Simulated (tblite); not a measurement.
Geometry relaxation of C$_{6}$H$_{9}$FN$_{2}$ (part 1 of 4)

C$_{6}$H$_{9}$FN$_{2}$, computed with GFN2-xTB geometry optimisation, gas phase (tblite 0.8.0).

It belongs to a series of runs on one base structure; here: H on C replaced by CH=NH.

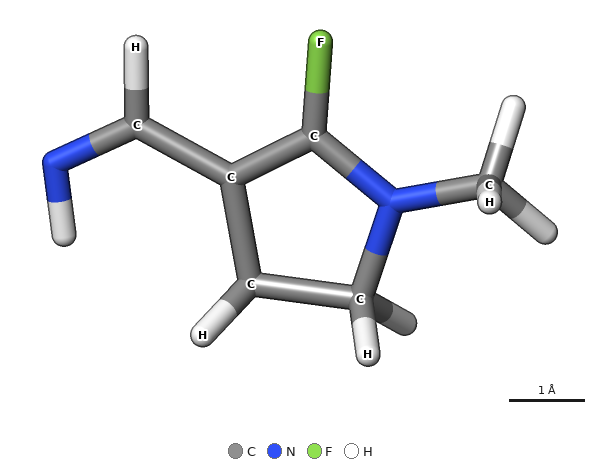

Figure 1. The structure as given in the input (stick view, seen at a tilt). Bond lengths as drawn: C–C 1.32 to 1.54 Å, C–F 1.35 Å, C–H 1.08 to 1.11 Å, C–N 1.30 to 1.45 Å and H–N 1.01 Å.

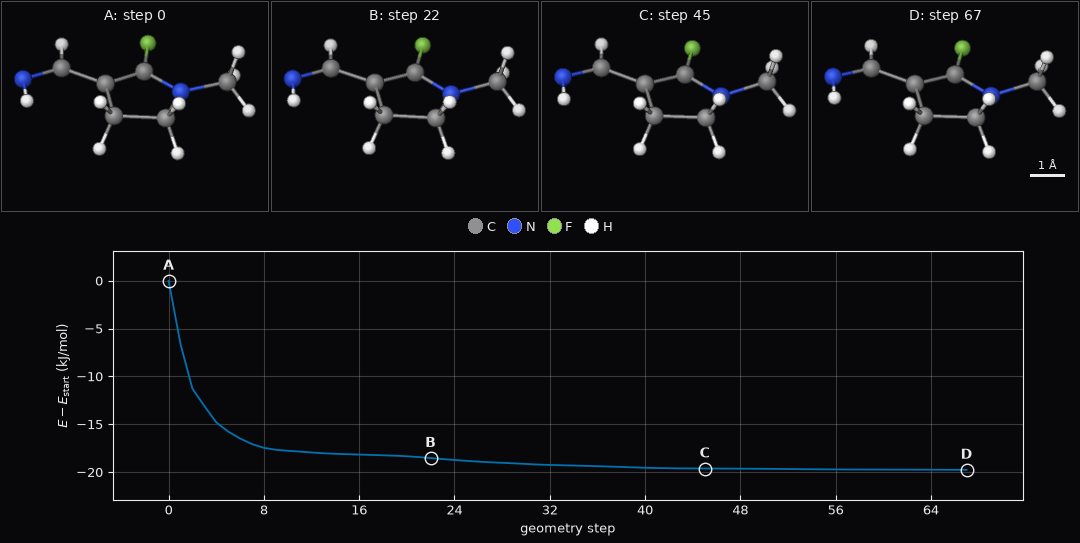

Figure 2. Frames of the relaxation (ball-and-stick view, seen at a tilt) above the curves, on which the letters mark them (steps are counted from 0).

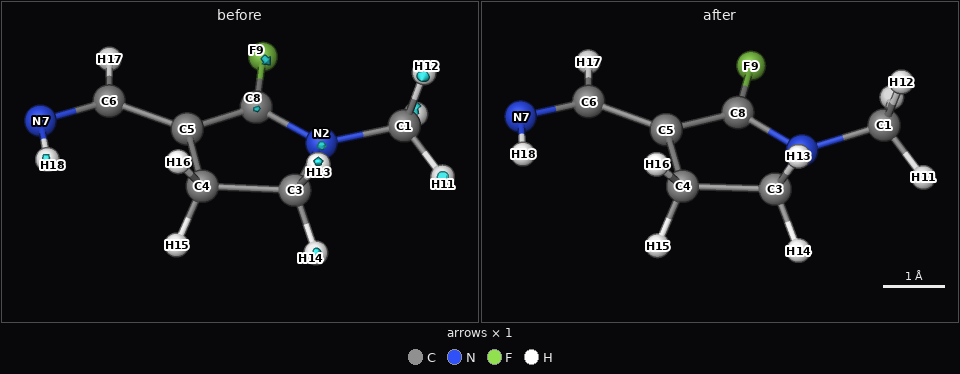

Figure 3. Before (left) and after (right) the relaxation, at one scale (ball-and-stick view, seen at a tilt). The teal arrows give the displacements, at true length. The energy falls by 19.8 kJ/mol in 67 geometry steps. The largest force component goes from 2.2 to 0.008 eV/Å. The largest move after the best rigid fit is that of H10, 0.30 Å. Largest moves by element: H 0.30 Å, F 0.21 Å, N 0.15 Å, C 0.10 Å. Among the contacts that change: C6–N7 1.297 → 1.268 Å, C5–C8 1.324 → 1.351 Å, N2–C8 1.385 → 1.360 Å, C5–C6 1.454 → 1.434 Å. Among the angles that change: N2–C8–F9 123.5° → 117.9°, C6–C5–C8 123.8° → 127.3°, C4–C5–C8 110.2° → 107.0°. (Atoms are counted from 1 in the order of the input.)

The input and output of the run follow.

### The input
```
{"job": {"kind": "relax", "xc": "GFN2-xTB", "basis": "xTB"}, "charge": 0, "multiplicity": 1}
C     -2.551500    -0.242500     0.512400
N     -1.191500    -0.097500     0.098000
C     -0.727900     1.017100    -0.704700
C      0.800700     0.835400    -0.784100
C      1.039600    -0.357200     0.120300
C      2.333100    -0.933100     0.451800
N      3.480600    -0.504800     0.025700
C     -0.112300    -0.820000     0.579900
F     -0.233600    -1.872200     1.410000
H     -2.815500    -1.289800     0.706700
H     -3.238100     0.127900    -0.267200
H     -2.749800     0.327900     1.430300
H     -0.993200     1.977300    -0.223300
H     -1.178500     0.989400    -1.710700
H      1.118300     0.632600    -1.800600
H      1.317100     1.722600    -0.401200
H      2.322100    -1.799400     1.136300
H      3.371500     0.292700    -0.591400
```

The first line tells a small driver script what to run in tblite; the rest is the geometry in Å.

Launched with:
```bash
OMP_NUM_THREADS=1 python <driver script> task.json out
```

### What the program printed
```
step      E/eV     max force
  0    -761.26205    2.257
  1    -761.33093    1.587
  2    -761.37902    0.661
  3    -761.39769    0.511
  4    -761.41542    0.510
  5    -761.42539    0.299
  6    -761.43290    0.249
  7    -761.43894    0.188
  8    -761.44301    0.148
  9    -761.44509    0.092
 10    -761.44617    0.080
 11    -761.44703    0.086
 12    -761.44799    0.079
 13    -761.44888    0.081
 14    -761.44948    0.077
 15    -761.44989    0.065
 16    -761.45027    0.046
 17    -761.45068    0.051
 18    -761.45108    0.050
 19    -761.45151    0.066
 20    -761.45211    0.082
 21    -761.45297    0.083
 22    -761.45405    0.094
 23    -761.45517    0.083
 24    -761.45616    0.073
 25    -761.45706    0.079
 26    -761.45792    0.072
 27    -761.45863    0.059
 28    -761.45920    0.054
 29    -761.45979    0.056
 30    -761.46046    0.070
 31    -761.46108    0.060
 32    -761.46152    0.046
 33    -761.46184    0.039
 34    -761.46216    0.049
 35    -761.46251    0.056
 36    -761.46288    0.047
 37    -761.46326    0.047
 38    -761.46369    0.051
 39    -761.46414    0.062
 40    -761.46456    0.050
 41    -761.46489    0.041
 42    -761.46508    0.034
 43    -761.46522    0.030
 44    -761.46531    0.023
 45    -761.46538    0.019
 46    -761.46544    0.021
 47    -761.46550    0.019
 48    -761.46556    0.024
 49    -761.46562    0.026
 50    -761.46571    0.026
 51    -761.46583    0.030
 52    -761.46596    0.028
 53    -761.46608    0.025
 54    -761.46617    0.019
 55    -761.46626    0.022
 56    -761.46635    0.023
 57    -761.46642    0.019
 58    -761.46647    0.014
 59    -761.46650    0.015
 60    -761.46653    0.016
 61    -761.46658    0.018
 62    -761.46662    0.013
 63    -761.46666    0.014
 64    -761.46669    0.017
 65    -761.46674    0.023
 66    -761.46679    0.019
 67    -761.46681    0.009
```

### Trajectory as extended XYZ (Å, eV, eV/Å), 45 of the 68 frames kept, from step=0 to step=67
```
18
Properties=species:S:1:pos:R:3:forces:R:3 step=0 energy=-761.26205
C    -2.5515   -0.2425    0.5124   -0.5880   0.0780   0.0550
N    -1.1915   -0.0975    0.0980    0.1930  -1.0800   0.4120
C    -0.7279    1.0171   -0.7047    0.0360   0.1170   0.0050
C     0.8007    0.8354   -0.7841   -0.1220   0.0240   0.4980
C     1.0396   -0.3572    0.1203    2.2470  -0.1070  -0.1780
C     2.3331   -0.9331    0.4518    1.0440   0.7060  -0.5830
N     3.4806   -0.5048    0.0257   -1.5710  -0.8810   0.7950
C    -0.1123   -0.8200    0.5799   -1.6530   0.2250   0.0380
F    -0.2336   -1.8722    1.4100   -0.5280   0.5800  -0.4310
H    -2.8155   -1.2898    0.7067    0.2850   0.1620  -0.0600
H    -3.2381    0.1279   -0.2672    0.3600  -0.0920   0.1660
H    -2.7498    0.3279    1.4303   -0.0410   0.0080  -0.0070
H    -0.9932    1.9773   -0.2233   -0.0250  -0.2790  -0.1340
H    -1.1785    0.9894   -1.7107   -0.0580  -0.0190   0.3090
H     1.1183    0.6326   -1.8006    0.1690   0.0050  -0.1430
H     1.3171    1.7226   -0.4012    0.0500  -0.1300  -0.1680
H     2.3221   -1.7994    1.1363    0.0880   0.5220  -0.4370
H     3.3715    0.2927   -0.5914    0.1150   0.1620  -0.1360
18
Properties=species:S:1:pos:R:3:forces:R:3 step=2 energy=-761.37902
C    -2.5624   -0.2416    0.5148   -0.0450  -0.0430   0.1580
N    -1.1939   -0.1165    0.1037   -0.1480  -0.0560  -0.1740
C    -0.7265    1.0160   -0.7023    0.0030  -0.2770   0.1860
C     0.8003    0.8349   -0.7752    0.1220  -0.1450   0.0370
C     1.0676   -0.3632    0.1214   -0.2890   0.0050   0.0370
C     2.3388   -0.9267    0.4475    0.1730   0.0830  -0.0530
N     3.4667   -0.5134    0.0330    0.0100  -0.0380   0.0170
C    -0.1261   -0.8110    0.5757    0.2890   0.1390  -0.1000
F    -0.2484   -1.8598    1.4010   -0.5260   0.3250  -0.2340
H    -2.8092   -1.2866    0.7056    0.1100  -0.0140   0.0140
H    -3.2303    0.1263   -0.2646    0.1310   0.0190  -0.0560
H    -2.7510    0.3284    1.4304   -0.0700   0.0520   0.0540
H    -0.9943    1.9706   -0.2259   -0.0620  -0.1840  -0.0060
H    -1.1801    0.9886   -1.7031   -0.0560  -0.0580   0.2250
H     1.1217    0.6335   -1.8023    0.0560   0.0600   0.1130
H     1.3186    1.7205   -0.4052    0.0810   0.0070  -0.0830
H     2.3244   -1.7860    1.1251    0.0730   0.2220  -0.1970
H     3.3753    0.2922   -0.5913    0.1470  -0.0980   0.0640
18
Properties=species:S:1:pos:R:3:forces:R:3 step=3 energy=-761.39769
C    -2.5647   -0.2423    0.5182    0.0380   0.0010   0.0740
N    -1.1979   -0.1199    0.1009    0.0840  -0.0840  -0.1290
C    -0.7262    1.0103   -0.6983   -0.0200  -0.1340   0.0680
C     0.8028    0.8320   -0.7734    0.0210  -0.0620   0.0310
C     1.0639   -0.3645    0.1230    0.3160   0.1800  -0.1430
C     2.3406   -0.9253    0.4470    0.0550   0.1750  -0.1240
N     3.4674   -0.5141    0.0332    0.0580  -0.0540   0.0290
C    -0.1201   -0.8065    0.5725   -0.4380  -0.0400   0.0870
F    -0.2608   -1.8520    1.3954   -0.4410   0.2120  -0.1490
H    -2.8062   -1.2864    0.7057    0.0600  -0.0770   0.0440
H    -3.2266    0.1265   -0.2654    0.0890   0.0140  -0.0450
H    -2.7526    0.3295    1.4315   -0.0700   0.0590   0.0800
H    -0.9957    1.9661   -0.2264   -0.0490  -0.1580   0.0340
H    -1.1814    0.9873   -1.6977   -0.0450  -0.0650   0.1710
H     1.1233    0.6348   -1.8003    0.0570   0.0260   0.0790
H     1.3204    1.7204   -0.4073    0.0670  -0.0130  -0.0580
H     2.3262   -1.7795    1.1195    0.0710   0.0420  -0.0520
H     3.3787    0.2899   -0.5897    0.1460  -0.0210   0.0040
18
Properties=species:S:1:pos:R:3:forces:R:3 step=5 energy=-761.42539
C    -2.5660   -0.2428    0.5254    0.0890  -0.0010  -0.0440
N    -1.2028   -0.1299    0.0916    0.0750   0.0570  -0.0630
C    -0.7255    0.9976   -0.6905    0.0030   0.1460  -0.1230
C     0.8065    0.8276   -0.7693   -0.0950   0.1310  -0.0610
C     1.0675   -0.3618    0.1221    0.0850   0.0820  -0.0200
C     2.3432   -0.9160    0.4414    0.1050   0.0350  -0.0380
N     3.4755   -0.5167    0.0337    0.0450   0.0020  -0.0080
C    -0.1243   -0.7976    0.5679   -0.2370  -0.1260   0.0910
F    -0.3036   -1.8329    1.3822   -0.2590  -0.1140   0.0980
H    -2.7985   -1.2899    0.7085   -0.0050  -0.0380   0.0740
H    -3.2162    0.1270   -0.2679    0.0110  -0.0120   0.0100
H    -2.7581    0.3340    1.4369    0.0000   0.0090   0.0150
H    -1.0003    1.9510   -0.2245   -0.0340  -0.0450   0.1370
H    -1.1861    0.9817   -1.6816   -0.0530  -0.0640  -0.0580
H     1.1288    0.6378   -1.7945    0.0380  -0.0290  -0.0230
H     1.3262    1.7193   -0.4138    0.0240   0.0070   0.0030
H     2.3325   -1.7681    1.1087    0.0290  -0.1110   0.0800
H     3.3924    0.2860   -0.5879    0.1790   0.0710  -0.0700
18
Properties=species:S:1:pos:R:3:forces:R:3 step=6 energy=-761.43290
C    -2.5639   -0.2431    0.5265    0.0210  -0.0060  -0.0360
N    -1.2032   -0.1310    0.0868    0.0290   0.0520  -0.0150
C    -0.7252    0.9970   -0.6910   -0.0150   0.1440  -0.1090
C     0.8055    0.8296   -0.7698   -0.0590   0.0880  -0.0480
C     1.0678   -0.3593    0.1220   -0.0500  -0.0530   0.0970
C     2.3466   -0.9125    0.4388   -0.0360  -0.0700   0.0570
N     3.4797   -0.5172    0.0334    0.0800   0.0730  -0.0670
C    -0.1289   -0.7973    0.5679    0.0300  -0.0680   0.0160
F    -0.3235   -1.8302    1.3808   -0.1790  -0.1340   0.1090
H    -2.7963   -1.2920    0.7113    0.0060   0.0310   0.0590
H    -3.2127    0.1269   -0.2685   -0.0070  -0.0270   0.0320
H    -2.7598    0.3356    1.4390    0.0430  -0.0280  -0.0460
H    -1.0026    1.9452   -0.2205   -0.0380   0.0250   0.1400
H    -1.1888    0.9784   -1.6781   -0.0600  -0.0300  -0.1380
H     1.1315    0.6381   -1.7931    0.0220  -0.0310  -0.0480
H     1.3286    1.7192   -0.4157    0.0090   0.0340   0.0160
H     2.3351   -1.7674    1.1074    0.0230  -0.0420   0.0280
H     3.4011    0.2865   -0.5890    0.1820   0.0440  -0.0480
18
Properties=species:S:1:pos:R:3:forces:R:3 step=8 energy=-761.44301
C    -2.5601   -0.2437    0.5264   -0.0280  -0.0040  -0.0160
N    -1.2019   -0.1302    0.0799   -0.0100   0.0040   0.0360
C    -0.7264    1.0020   -0.6963   -0.0500   0.0010   0.0020
C     0.8026    0.8344   -0.7720    0.0390  -0.0740   0.0380
C     1.0663   -0.3585    0.1267   -0.0720  -0.0860   0.0970
C     2.3517   -0.9094    0.4369   -0.0870  -0.0620   0.0630
N     3.4865   -0.5158    0.0310    0.0020   0.0550  -0.0500
C    -0.1342   -0.8010    0.5693    0.1180  -0.0080  -0.0260
F    -0.3597   -1.8318    1.3832   -0.0170  -0.0060  -0.0030
H    -2.7926   -1.2928    0.7181    0.0260   0.0730   0.0240
H    -3.2088    0.1252   -0.2678   -0.0490  -0.0350   0.0170
H    -2.7593    0.3362    1.4389    0.0820  -0.0290  -0.0730
H    -1.0080    1.9393   -0.2078   -0.0310   0.0710   0.0420
H    -1.1958    0.9730   -1.6809   -0.0270   0.0600  -0.1140
H     1.1359    0.6369   -1.7933   -0.0160  -0.0220  -0.0070
H     1.3321    1.7210   -0.4175   -0.0320   0.0210   0.0100
H     2.3404   -1.7682    1.1067    0.0360   0.0520  -0.0450
H     3.4228    0.2896   -0.5931    0.1160  -0.0100   0.0030
18
Properties=species:S:1:pos:R:3:forces:R:3 step=9 energy=-761.44509
C    -2.5595   -0.2438    0.5257   -0.0060   0.0010  -0.0190
N    -1.2012   -0.1297    0.0793   -0.0240   0.0040   0.0140
C    -0.7280    1.0038   -0.6980   -0.0300  -0.0340   0.0260
C     0.8025    0.8342   -0.7718    0.0230  -0.0760   0.0470
C     1.0655   -0.3597    0.1295   -0.0220  -0.0340   0.0390
C     2.3521   -0.9096    0.4372   -0.0300   0.0020   0.0100
N     3.4870   -0.5148    0.0299   -0.0280   0.0020  -0.0060
C    -0.1346   -0.8028    0.5697    0.0300  -0.0060  -0.0090
F    -0.3680   -1.8329    1.3841    0.0180   0.0270  -0.0330
H    -2.7914   -1.2914    0.7203    0.0210   0.0370   0.0180
H    -3.2093    0.1240   -0.2673   -0.0560  -0.0300  -0.0010
H    -2.7572    0.3357    1.4372    0.0710  -0.0010  -0.0410
H    -1.0099    1.9398   -0.2036   -0.0180   0.0360  -0.0110
H    -1.1981    0.9731   -1.6846    0.0030   0.0770  -0.0400
H     1.1365    0.6359   -1.7937   -0.0230  -0.0220   0.0270
H     1.3321    1.7219   -0.4175   -0.0430  -0.0090   0.0030
H     2.3423   -1.7681    1.1062    0.0410   0.0340  -0.0310
H     3.4305    0.2905   -0.5943    0.0740  -0.0100   0.0070
18
Properties=species:S:1:pos:R:3:forces:R:3 step=11 energy=-761.44703
C    -2.5593   -0.2437    0.5239    0.0020   0.0060  -0.0130
N    -1.2013   -0.1292    0.0792   -0.0150  -0.0030  -0.0370
C    -0.7302    1.0041   -0.6983    0.0130  -0.0050   0.0070
C     0.8026    0.8309   -0.7694   -0.0390   0.0010   0.0100
C     1.0644   -0.3617    0.1330    0.0180   0.0300  -0.0230
C     2.3514   -0.9092    0.4377    0.0360   0.0430  -0.0310
N     3.4860   -0.5144    0.0291   -0.0010  -0.0340   0.0230
C    -0.1351   -0.8043    0.5696   -0.0700   0.0050   0.0020
F    -0.3726   -1.8330    1.3835    0.0200   0.0020  -0.0160
H    -2.7896   -1.2891    0.7230    0.0070  -0.0220   0.0180
H    -3.2129    0.1214   -0.2669   -0.0420  -0.0240  -0.0110
H    -2.7520    0.3357    1.4342    0.0340   0.0410   0.0080
H    -1.0120    1.9417   -0.2016    0.0030  -0.0220  -0.0470
H    -1.1991    0.9775   -1.6888    0.0330   0.0620   0.0490
H     1.1357    0.6338   -1.7923   -0.0190  -0.0310   0.0450
H     1.3296    1.7217   -0.4173   -0.0360  -0.0350   0.0050
H     2.3460   -1.7668    1.1048    0.0330  -0.0120   0.0060
H     3.4397    0.2910   -0.5950    0.0240  -0.0010   0.0040
18
Properties=species:S:1:pos:R:3:forces:R:3 step=12 energy=-761.44799
C    -2.5594   -0.2435    0.5227   -0.0100   0.0030   0.0010
N    -1.2021   -0.1291    0.0781   -0.0070  -0.0180  -0.0590
C    -0.7312    1.0038   -0.6981    0.0230   0.0230  -0.0100
C     0.8017    0.8289   -0.7677   -0.0530   0.0420  -0.0150
C     1.0637   -0.3624    0.1346    0.0120   0.0380  -0.0290
C     2.3513   -0.9081    0.4375    0.0420   0.0270  -0.0230
N     3.4860   -0.5147    0.0289    0.0290  -0.0250   0.0170
C    -0.1364   -0.8047    0.5692   -0.0680   0.0110  -0.0010
F    -0.3746   -1.8327    1.3826    0.0120  -0.0210   0.0020
H    -2.7883   -1.2883    0.7250    0.0010  -0.0350   0.0170
H    -3.2160    0.1192   -0.2671   -0.0270  -0.0230  -0.0060
H    -2.7480    0.3368    1.4326    0.0100   0.0520   0.0180
H    -1.0132    1.9420   -0.2020    0.0100  -0.0300  -0.0370
H    -1.1988    0.9819   -1.6896    0.0340   0.0410   0.0580
H     1.1346    0.6318   -1.7902   -0.0130  -0.0350   0.0310
H     1.3271    1.7206   -0.4170   -0.0200  -0.0260   0.0130
H     2.3490   -1.7660    1.1038    0.0200  -0.0220   0.0160
H     3.4456    0.2909   -0.5951    0.0040  -0.0010   0.0040
18
Properties=species:S:1:pos:R:3:forces:R:3 step=14 energy=-761.44948
C    -2.5603   -0.2433    0.5212   -0.0170  -0.0060   0.0230
N    -1.2045   -0.1303    0.0727   -0.0150  -0.0430  -0.0620
C    -0.7319    1.0043   -0.6980    0.0030   0.0260  -0.0120
C     0.7982    0.8274   -0.7656   -0.0070   0.0410  -0.0210
C     1.0622   -0.3621    0.1368   -0.0020   0.0120   0.0000
C     2.3526   -0.9057    0.4367    0.0110  -0.0150   0.0090
N     3.4883   -0.5159    0.0288    0.0370   0.0040  -0.0010
C    -0.1400   -0.8047    0.5683    0.0110   0.0030  -0.0090
F    -0.3792   -1.8331    1.3808    0.0040  -0.0230   0.0040
H    -2.7857   -1.2883    0.7295   -0.0050  -0.0130   0.0180
H    -3.2223    0.1142   -0.2673   -0.0040  -0.0220   0.0150
H    -2.7410    0.3415    1.4305   -0.0190   0.0410   0.0010
H    -1.0148    1.9414   -0.2034    0.0100   0.0050   0.0170
H    -1.1970    0.9909   -1.6888    0.0070   0.0070  -0.0020
H     1.1324    0.6265   -1.7855   -0.0020  -0.0270  -0.0160
H     1.3225    1.7181   -0.4159    0.0160   0.0190   0.0210
H     2.3553   -1.7651    1.1024   -0.0090  -0.0060   0.0080
H     3.4566    0.2905   -0.5949   -0.0180  -0.0050   0.0080
18
Properties=species:S:1:pos:R:3:forces:R:3 step=15 energy=-761.44989
C    -2.5609   -0.2434    0.5214   -0.0050  -0.0070   0.0190
N    -1.2055   -0.1317    0.0696   -0.0180  -0.0410  -0.0470
C    -0.7320    1.0050   -0.6983   -0.0100   0.0060  -0.0030
C     0.7971    0.8281   -0.7656    0.0220   0.0130  -0.0070
C     1.0618   -0.3616    0.1372    0.0010   0.0010   0.0120
C     2.3535   -0.9052    0.4365   -0.0040  -0.0160   0.0130
N     3.4898   -0.5163    0.0289    0.0140   0.0070  -0.0010
C    -0.1409   -0.8046    0.5679    0.0330  -0.0040  -0.0110
F    -0.3803   -1.8337    1.3804    0.0070  -0.0060  -0.0090
H    -2.7852   -1.2887    0.7311   -0.0060   0.0040   0.0220
H    -3.2241    0.1123   -0.2671   -0.0030  -0.0210   0.0190
H    -2.7397    0.3438    1.4301   -0.0180   0.0280  -0.0110
H    -1.0150    1.9412   -0.2035    0.0050   0.0180   0.0350
H    -1.1964    0.9935   -1.6884   -0.0050   0.0040  -0.0290
H     1.1318    0.6244   -1.7846    0.0000  -0.0150  -0.0240
H     1.3217    1.7179   -0.4150    0.0210   0.0290   0.0140
H     2.3567   -1.7651    1.1023   -0.0160   0.0040   0.0000
H     3.4590    0.2903   -0.5947   -0.0170  -0.0050   0.0070
```

Timing: the GFN2-xTB geometry optimisation behind this (18 atoms in its input) took 0.35 s (wall time) on one thread of Arm Neoverse V2, with a peak memory of 0.18 GiB. The host was shared with other jobs, which can slow a run.
